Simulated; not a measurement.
# SrHfN2 (II-IV-N2 ordering on rocksalt lattice): Wannier inputs, tried as typed

Which of these Wannier inputs for SrHfN2 (II-IV-N2 ordering on rocksalt lattice) end well? Each is run as it stands.

Method: plane waves, PAW; the settings change from run to run, as each input shows.

1 further run of the same task is left out (it didn't finish).

### Step 1. The structure to begin with

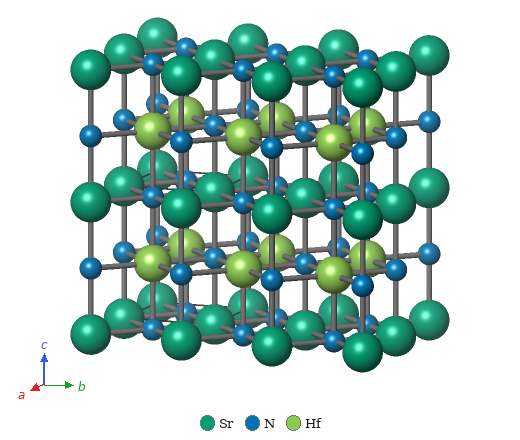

Start, viewed slightly off an axis; strontium teal, nitrogen blue, hafnium green. 2×3×2 cells are drawn. Atoms on the faces are drawn again on the opposite ones.

Structure file:

```
CELL_PARAMETERS angstrom
3.44771 0.00000 0.00000
0.00000 3.44771 0.00000
0.00000 0.00000 4.80071
ATOMIC_POSITIONS crystal
Sr 0.00000 0.00000 0.00000
N 0.00000 0.00000 0.50000
Hf 0.50000 0.50000 0.50000
N 0.50000 0.50000 0.00000
```

Cell and atoms come from an earlier r2SCAN relaxation. No run includes spin-orbit coupling, which matters for Hf.

### Step 2. Run 1

input.yaml

```yaml
crystal:
  lattice:
    - [3.4477051202, 0.0, 0.0]
    - [0.0, 3.4477051202, 0.0]
    - [0.0, 0.0, 4.8007102497]
  atoms:
    - { symbol: Sr, position: [0.0, 0.0, 0.0] }
    - { symbol: "N", position: [0.0, 0.0, 0.5] }
    - { symbol: Hf, position: [0.5, 0.5, 0.5] }
    - { symbol: "N", position: [0.5, 0.5, 0.0] }
kpoints:
  mp_grid: { grid: [6, 6, 4] }
  band_path:
    path:
      - [[0.0, 0.0, 0.0], [-6.679417858671e-52, 0.5, 0.0], [0.5, 0.5, 0.0], [0.0, 0.0, 0.0], [0.0, 0.0, 0.5], [-6.679417858671e-52, 0.5, 0.5], [0.5, 0.5, 0.5], [0.0, 0.0, 0.5]]
      - [[-6.679417858671e-52, 0.5, 0.0], [-6.679417858671e-52, 0.5, 0.5]]
      - [[0.5, 0.5, 0.0], [0.5, 0.5, 0.5]]
    npoints: 10
hamiltonian:
  xc: pbe
scf:
  occupations: { method: fermi_dirac, width: 0.02 }
  n_extra_bands: 6
output:
  forces: false
  stress: false
  eigenvalues: true
  wannier:
    kmesh: [6, 6, 4]
    projections: [{ species: Hf, l: d, shell: 5 }]
    minimise: true
    write_hr: true
    conv_tol: 1.0e-08
    max_iter: 3000
```

Started as:

```
$ dft run input.yaml --threads 4 --pin off --max-ram 3686MiB --backend cpu --events-out ev --progress --plain --runs-dir out
```

The log of the run, shortened:

```text
Warning: RAYON_NUM_THREADS=4 ignored (pool sized by the plan → 4); use --threads N
scf.n_extra_bands = 6 over 23 filled bands (N_el = 46.0): the run solves 29 bands
[...]
Pseudopotentials: kind: paw
Pseudopotential: Sr, paw, valence charge 10, recommended cutoff 420 eV (normal), Sr.paw
Pseudopotential: N, paw, valence charge 5, recommended cutoff 420 eV (normal), N.paw
Pseudopotential: Hf, paw, valence charge 26, recommended cutoff 420 eV (normal), Hf.paw
Functional definition: PBE
[...]
Crystal: 4 atoms, lattice volume = 57.064 Å³
Basis set: ecut = 420 eV, 1085 PW (Γ)
Bands: 29, of which v1, the nominal top of the filled ones, is band 23 counted from 1 (22 counted from 0)
Symmetry: 16 space group operations
Space group: P4/mmm (ITA 123), of the structure as read, at distance tolerance 3.8e-5 Å
k-points: 30 of 144
[...]
SCF iter   1: F=—  HF=-20036.809379 eV  |F-HF|=—  |Δ(HF+E_count)|=         —  Δρ=4.15e-3  dr2=1.03e-2  ethr=1.77e-3  ⟨swp⟩=7.7  Hψ=4094  notcnv=0
[...]
SCF iter   7: F=-20036.810490 eV  HF=-20036.810490 eV  |F-HF|=2.81e-9  |Δ(HF+E_count)|=   9.59e-8  Δρ=4.55e-6  dr2=8.62e-9  ethr=2.17e-10  ⟨swp⟩=7.0  Hψ=2381  notcnv=0
[...]
NSCF: frozen V_eff on 93 k-points
NSCF: frozen V_eff on 34 k-points
WARN: eigensolver did not converge in 14 slots of this pass, the one above among them; of largest residual over every band (k=18): 2 band(s) unlocked (lowest unlocked band 27, counted from 0; max residual 8.70e-3 eV among the unlocked bands, 8.70e-3 eV over every band); of lowest unlocked [...]
the Wannier pass solved 34 of the 144 points of its mesh, and has the states at the others by symmetry: states obtained by the crystal's operations at points that were solved too leave a residual of 3.99e-13 eV (read by the count's bands and the next), within 6.67e-6 eV
NSCF: frozen V_eff on 34 k-points
the Wannier pass solved 34 of the 144 points of its mesh, and has the states at the others by symmetry: states obtained by the crystal's operations at points that were solved too leave a residual of 4.24e-13 eV (read by the count's bands and the next), within 6.67e-6 eV
NSCF: frozen V_eff on 34 k-points
the Wannier pass solved 34 of the 144 points of its mesh, and has the states at the others by symmetry: states obtained by the crystal's operations at points that were solved too leave a residual of 4.35e-13 eV (read by the count's bands and the next), within 6.67e-6 eV
SCF converged after 7 iterations
Free energy (F): -20036.810490 eV
[...]
E sigma→0 (E₀):  -20036.809751 eV
Entropy (-TS):   -0.001476 eV (-0.369 meV/atom)
Fermi energy:    14.543356 eV
[...]
--- Band table (eV; the first three rows and the last of 30) ---
[...]
Wannier search: line search 1 of at most 3000: gauge-dependent spread (as the search counts it) 0.5015649 Å², largest recent change 7.3e-2 Å² and fall left 2.0e-4 Å² against conv_tol 1.0e-8 Å², 0 stops escaped
```

Wall time 11 s (4 threads of Arm Neoverse N1, shared host); peak memory 0.4 GiB.

The run ended, but the log doubts its result. The cause: the eigensolver left some bands unconverged. The analysis is set aside.

### Step 3. Run 2

input.yaml: that of step 2 with these lines changed.

```diff
@@ -19,3 +19,3 @@
 hamiltonian:
-  xc: pbe
+  xc: r2scan
 scf:
@@ -29,3 +29,3 @@
     kmesh: [6, 6, 4]
-    projections: [{ species: Hf, l: d, shell: 5 }]
+    projections: [{ species: "N", l: s, shell: 2 }, { species: "N", l: p, shell: 2 }]
     minimise: true
```

Started as:

```
$ dft run input.yaml --threads 4 --pin off --max-ram 3686MiB --backend cpu --events-out ev --progress --plain --runs-dir out
```

The log of the run, shortened:

```text
Warning: RAYON_NUM_THREADS=4 ignored (pool sized by the plan → 4); use --threads N
scf.n_extra_bands = 6 over 23 filled bands (N_el = 46.0): the run solves 29 bands
[...]
Pseudopotentials: kind: paw
Pseudopotential: Sr, paw, valence charge 10, recommended cutoff 500 eV (meta_gga), Sr.paw
Pseudopotential: N, paw, valence charge 5, recommended cutoff 500 eV (meta_gga), N.paw
Pseudopotential: Hf, paw, valence charge 26, recommended cutoff 500 eV (meta_gga), Hf.paw
Functional definition: r2SCAN
[...]
Crystal: 4 atoms, lattice volume = 57.064 Å³
Basis set: ecut = 500 eV, 1465 PW (Γ), exchange–correlation on 108×108×144 points (64 copies of the dense FFT grid, shifted against one another)
Bands: 29, of which v1, the nominal top of the filled ones, is band 23 counted from 1 (22 counted from 0)
Symmetry: 16 space group operations
Space group: P4/mmm (ITA 123), of the structure as read, at distance tolerance 3.8e-5 Å
k-points: 30 of 144
[...]
WARN: eigensolver did not converge in 14 slots of this pass, the one above among them; of largest residual over every band (k=29): 1 band(s) unlocked (lowest unlocked band 28, counted from 0; max residual 1.05e-1 eV among the unlocked bands, 1.05e-1 eV over every band); of lowest unlocked [...]
the Wannier pass solved 34 of the 144 points of its mesh, and has the states at the others by symmetry: states obtained by the crystal's operations at points that were solved too leave a residual of 3.90e-13 eV (read by the count's bands and the next), within 6.67e-6 eV
NSCF: frozen V_eff on 34 k-points
the Wannier pass solved 34 of the 144 points of its mesh, and has the states at the others by symmetry: states obtained by the crystal's operations at points that were solved too leave a residual of 5.20e-13 eV (read by the count's bands and the next), within 6.67e-6 eV
SCF converged after 9 iterations
Free energy (F): -20061.806794 eV
[...]
E sigma→0 (E₀):  -20061.806319 eV
Entropy (-TS):   -0.000950 eV (-0.237 meV/atom)
Fermi energy:    14.465641 eV
[...]
--- Band table (eV; the first three rows and the last of 30) ---
[...]
Wannier search: line search 1 of at most 3000: gauge-dependent spread (as the search counts it) 2.7782284 Å², largest recent change 7.2e-2 Å² and fall left 1.3e-4 Å² against conv_tol 1.0e-8 Å², 0 stops escaped
Wannier search: line search 100 of at most 3000: gauge-dependent spread (as the search counts it) 1.6166468 Å², largest recent change 9.0e-7 Å² and fall left 2.2e-9 Å² against conv_tol 1.0e-8 Å², 6 stops escaped
```

It took 17 s on 4 threads of Arm Neoverse N1, shared host; peak memory 0.5 GiB.

The run ended, but the log doubts its result. The cause: the eigensolver left some bands unconverged. The analysis is set aside.

### Step 4. Run 3

input.yaml: that of step 3 with these lines changed.

```diff
@@ -29,3 +29,3 @@
     kmesh: [6, 6, 4]
-    projections: [{ species: "N", l: s, shell: 2 }, { species: "N", l: p, shell: 2 }]
+    projections: [{ species: Hf, l: d, shell: 5 }]
     minimise: true
```

Started as:

```
$ dft run input.yaml --threads 4 --pin off --max-ram 3686MiB --backend cpu --events-out ev --progress --plain --runs-dir out
```

The log of the run, shortened:

```text
Warning: RAYON_NUM_THREADS=4 ignored (pool sized by the plan → 4); use --threads N
scf.n_extra_bands = 6 over 23 filled bands (N_el = 46.0): the run solves 29 bands
[...]
Pseudopotentials: kind: paw
Pseudopotential: Sr, paw, valence charge 10, recommended cutoff 500 eV (meta_gga), Sr.paw
Pseudopotential: N, paw, valence charge 5, recommended cutoff 500 eV (meta_gga), N.paw
Pseudopotential: Hf, paw, valence charge 26, recommended cutoff 500 eV (meta_gga), Hf.paw
Functional definition: r2SCAN
[...]
Crystal: 4 atoms, lattice volume = 57.064 Å³
Basis set: ecut = 500 eV, 1465 PW (Γ), exchange–correlation on 108×108×144 points (64 copies of the dense FFT grid, shifted against one another)
Bands: 29, of which v1, the nominal top of the filled ones, is band 23 counted from 1 (22 counted from 0)
Symmetry: 16 space group operations
Space group: P4/mmm (ITA 123), of the structure as read, at distance tolerance 3.8e-5 Å
k-points: 30 of 144
[...]
WARN: eigensolver did not converge in 14 slots of this pass, the one above among them; of largest residual over every band (k=29): 1 band(s) unlocked (lowest unlocked band 28, counted from 0; max residual 1.05e-1 eV among the unlocked bands, 1.05e-1 eV over every band); of lowest unlocked [...]
NSCF: frozen V_eff on 34 k-points
the Wannier pass solved 34 of the 144 points of its mesh, and has the states at the others by symmetry: states obtained by the crystal's operations at points that were solved too leave a residual of 4.54e-13 eV (read by the count's bands and the next), within 6.67e-6 eV
NSCF: frozen V_eff on 34 k-points
the Wannier pass solved 34 of the 144 points of its mesh, and has the states at the others by symmetry: states obtained by the crystal's operations at points that were solved too leave a residual of 3.93e-13 eV (read by the count's bands and the next), within 6.67e-6 eV
SCF converged after 9 iterations
Free energy (F): -20061.806794 eV
[...]
E sigma→0 (E₀):  -20061.806319 eV
Entropy (-TS):   -0.000950 eV (-0.237 meV/atom)
Fermi energy:    14.465641 eV
[...]
--- Band table (eV; the first three rows and the last of 30) ---
[...]
Wannier search: line search 1 of at most 3000: gauge-dependent spread (as the search counts it) 0.4395791 Å², largest recent change 6.3e-2 Å² and fall left 1.4e-4 Å² against conv_tol 1.0e-8 Å², 0 stops escaped
```

Wall time 20 s (4 threads of Arm Neoverse N1, shared host); peak memory 0.51 GiB.

The run ended, but the log doubts its result. The cause: the eigensolver left some bands unconverged. The analysis is set aside.

### Step 5. Run 4

input.yaml: that of step 4 with these lines changed.

```diff
@@ -19,3 +19,3 @@
 hamiltonian:
-  xc: r2scan
+  xc: pbe
 scf:
@@ -29,3 +29,3 @@
     kmesh: [6, 6, 4]
-    projections: [{ species: Hf, l: d, shell: 5 }]
+    projections: [{ species: Hf, l: d, shell: 5 }, { species: Hf, l: p, shell: 6 }]
     minimise: true
@@ -33,2 +33,2 @@
     conv_tol: 1.0e-08
-    max_iter: 3000
+    max_iter: 1000
```

Started as:

```
$ dft run input.yaml --threads 4 --pin off --max-ram 3686MiB --backend cpu --events-out ev --progress --plain --runs-dir out
```

The log of the run, shortened:

```text
Warning: RAYON_NUM_THREADS=4 ignored (pool sized by the plan → 4); use --threads N
Hf: the file doesn't list 6p, so it is added from the neutral free atom; the dataset's partial waves leave at most 2.6e-4 of an orbital's norm unspanned inside its sphere
scf.n_extra_bands = 6 over 23 filled bands (N_el = 46.0): the run solves 29 bands
[...]
Pseudopotentials: kind: paw
Pseudopotential: Sr, paw, valence charge 10, recommended cutoff 420 eV (normal), Sr.paw
Pseudopotential: N, paw, valence charge 5, recommended cutoff 420 eV (normal), N.paw
Pseudopotential: Hf, paw, valence charge 26, recommended cutoff 420 eV (normal), Hf.paw
Functional definition: PBE
[...]
Crystal: 4 atoms, lattice volume = 57.064 Å³
Basis set: ecut = 420 eV, 1085 PW (Γ)
Bands: 29, of which v1, the nominal top of the filled ones, is band 23 counted from 1 (22 counted from 0)
Symmetry: 16 space group operations
Space group: P4/mmm (ITA 123), of the structure as read, at distance tolerance 3.8e-5 Å
k-points: 30 of 144
[...]
WARN: eigensolver did not converge in 14 slots of this pass, the one above among them; of largest residual over every band (k=18): 2 band(s) unlocked (lowest unlocked band 27, counted from 0; max residual 8.70e-3 eV among the unlocked bands, 8.70e-3 eV over every band); of lowest unlocked [...]
NSCF: frozen V_eff on 34 k-points
the Wannier pass solved 34 of the 144 points of its mesh, and has the states at the others by symmetry: states obtained by the crystal's operations at points that were solved too leave a residual of 3.39e-13 eV (read by the count's bands and the next), within 6.67e-6 eV
NSCF: frozen V_eff on 34 k-points
the Wannier pass solved 34 of the 144 points of its mesh, and has the states at the others by symmetry: states obtained by the crystal's operations at points that were solved too leave a residual of 5.25e-13 eV (read by the count's bands and the next), within 6.67e-6 eV
SCF converged after 7 iterations
Free energy (F): -20036.810490 eV
[...]
E sigma→0 (E₀):  -20036.809751 eV
Entropy (-TS):   -0.001476 eV (-0.369 meV/atom)
Fermi energy:    14.543356 eV
[...]
--- Band table (eV; the first three rows and the last of 30) ---
[...]
Wannier search: line search 1 of at most 1000: gauge-dependent spread (as the search counts it) 9.5125156 Å², largest recent change 4.3e-1 Å² and fall left 8.0e-3 Å² against conv_tol 1.0e-8 Å², 0 stops escaped
```

Run time: 20 s. Hardware: 4 threads of Arm Neoverse N1, shared host; peak memory 0.49 GiB.

The run ended, but the log doubts its result. The cause: the eigensolver left some bands unconverged. The analysis is set aside.

### Step 6. Run 5

input.yaml: that of step 5 with these lines changed.

```diff
@@ -29,3 +29,3 @@
     kmesh: [6, 6, 4]
-    projections: [{ species: Hf, l: d, shell: 5 }, { species: Hf, l: p, shell: 6 }]
+    projections: [{ species: "N", l: s, shell: 2 }, { species: "N", l: p, shell: 2 }]
     minimise: true
@@ -34 +34,2 @@
     max_iter: 1000
+    stability_check: false
```

Started as:

```
$ dft run input.yaml --threads 4 --pin off --max-ram 3686MiB --backend cpu --events-out ev --progress --plain --runs-dir out
```

The log of the run, shortened:

```text
Warning: RAYON_NUM_THREADS=4 ignored (pool sized by the plan → 4); use --threads N
scf.n_extra_bands = 6 over 23 filled bands (N_el = 46.0): the run solves 29 bands
[...]
Pseudopotentials: kind: paw
Pseudopotential: Sr, paw, valence charge 10, recommended cutoff 420 eV (normal), Sr.paw
Pseudopotential: N, paw, valence charge 5, recommended cutoff 420 eV (normal), N.paw
Pseudopotential: Hf, paw, valence charge 26, recommended cutoff 420 eV (normal), Hf.paw
Functional definition: PBE
[...]
Crystal: 4 atoms, lattice volume = 57.064 Å³
Basis set: ecut = 420 eV, 1085 PW (Γ)
Bands: 29, of which v1, the nominal top of the filled ones, is band 23 counted from 1 (22 counted from 0)
Symmetry: 16 space group operations
Space group: P4/mmm (ITA 123), of the structure as read, at distance tolerance 3.8e-5 Å
k-points: 30 of 144
[...]
SCF iter   1: F=—  HF=-20036.809379 eV  |F-HF|=—  |Δ(HF+E_count)|=         —  Δρ=4.15e-3  dr2=1.03e-2  ethr=1.77e-3  ⟨swp⟩=7.7  Hψ=4094  notcnv=0
[...]
WARN: eigensolver did not converge in 14 slots of this pass, the one above among them; of largest residual over every band (k=18): 2 band(s) unlocked (lowest unlocked band 27, counted from 0; max residual 8.70e-3 eV among the unlocked bands, 8.70e-3 eV over every band); of lowest unlocked [...]
the Wannier pass solved 34 of the 144 points of its mesh, and has the states at the others by symmetry: states obtained by the crystal's operations at points that were solved too leave a residual of 3.99e-13 eV (read by the count's bands and the next), within 6.67e-6 eV
NSCF: frozen V_eff on 34 k-points
the Wannier pass solved 34 of the 144 points of its mesh, and has the states at the others by symmetry: states obtained by the crystal's operations at points that were solved too leave a residual of 3.86e-13 eV (read by the count's bands and the next), within 6.67e-6 eV
SCF converged after 7 iterations
Free energy (F): -20036.810490 eV
[...]
E sigma→0 (E₀):  -20036.809751 eV
Entropy (-TS):   -0.001476 eV (-0.369 meV/atom)
Fermi energy:    14.543356 eV
[...]
--- Band table (eV; the first three rows and the last of 30) ---
[...]
Wannier search: line search 1 of at most 1000: gauge-dependent spread (as the search counts it) 2.8591720 Å², largest recent change 5.0e-2 Å² against conv_tol 1.0e-8 Å², 0 stops escaped
```

Run time: 8.2 s. Hardware: 4 threads of Arm Neoverse N1, shared host; peak memory 0.4 GiB.

The run ended, but the log doubts its result. The cause: the eigensolver left some bands unconverged. The analysis is set aside.

### Step 7. How the runs ended

| run | settings | ended | fault | time |
| --- | --- | --- | --- | --- |
| 1 | PBE, 5 functions, 6×6×4 | ended with warnings | the eigensolver left some bands unconverged | 11 s |
| 2 | r2SCAN, 8 functions, 6×6×4 | ended with warnings | the eigensolver left some bands unconverged | 17 s |
| 3 | r2SCAN, 5 functions, 6×6×4 | ended with warnings | the eigensolver left some bands unconverged | 20 s |
| 4 | PBE, 8 functions, 6×6×4 | ended with warnings | the eigensolver left some bands unconverged | 20 s |
| 5 | PBE, 8 functions, 6×6×4 | ended with warnings | the eigensolver left some bands unconverged | 8.2 s |

5 ended with warnings. No run passed without a fault or warning, so no result is quoted.
